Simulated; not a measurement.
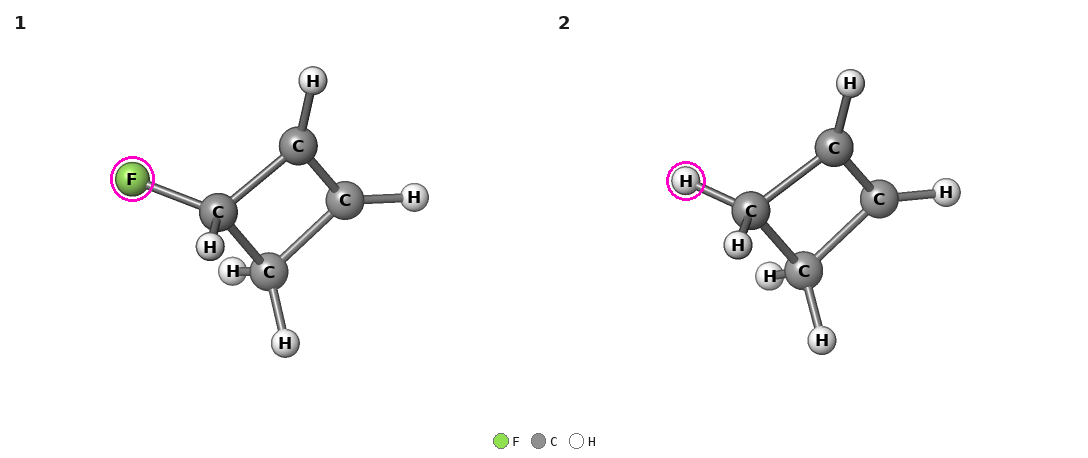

2 molecules with one skeleton, seen from the same side and at one scale; the atom that differs is circled. Each species is neutral and a spin singlet. Computed geometries: PBE0-D4/def2-TZVP optimisations, one conformation each. Properties computed with an electronic-structure code.

One atom differs, called X below: F in panel 1, H in panel 2. Their formulas are C4H5F (`F[C@@H]1C=CC1`), C4H6 (`C1=CCC1`).

**In which is the dipole moment larger (ωB97M-V/def2-TZVPP)?**

In panel 1 (X = F).

**In which is the length of X–C larger (PBE0-D4/def2-TZVP)?**

In panel 1 (X = F).

Give the values. With PBE0-D4/def2-TZVP: length of X–C (Å), angle X–C–H (°), harmonic zero-point energy (kJ/mol). With ωB97M-V/def2-QZVPP: HOMO energy (Kohn–Sham orbital) (eV), HOMO–LUMO gap (eV). With ωB97M-V/def2-TZVPP: dipole moment (D).

```
                            quantity   1 (F)  2 (H)   2 − 1
                   length of X–C (Å)   1.379  1.093  −0.286
                     angle X–C–H (°)   107.2  108.6    +1.4
HOMO energy (Kohn–Sham orbital) (eV)  −10.03  −9.41   +0.62
                  HOMO–LUMO gap (eV)   11.81  11.63   −0.18
                   dipole moment (D)    1.94   0.13   −1.81
 harmonic zero-point energy (kJ/mol)   208.6  227.7   +19.1
```

Time and hardware: 8 timed runs behind this (inputs of 10 atoms) took 11 s to 3.6 min of wall time each (median 19 s), on 2 threads (processor not recorded). Of these: wB97M-V/def2-TZVPP single point (2 runs), 11 to 15 s each; PBE0-D4/def2-TZVP vibrational analysis (2 runs), 1.9 to 3.6 min each. The times give a sense of scale, and aren't a controlled comparison. The program was a development build.
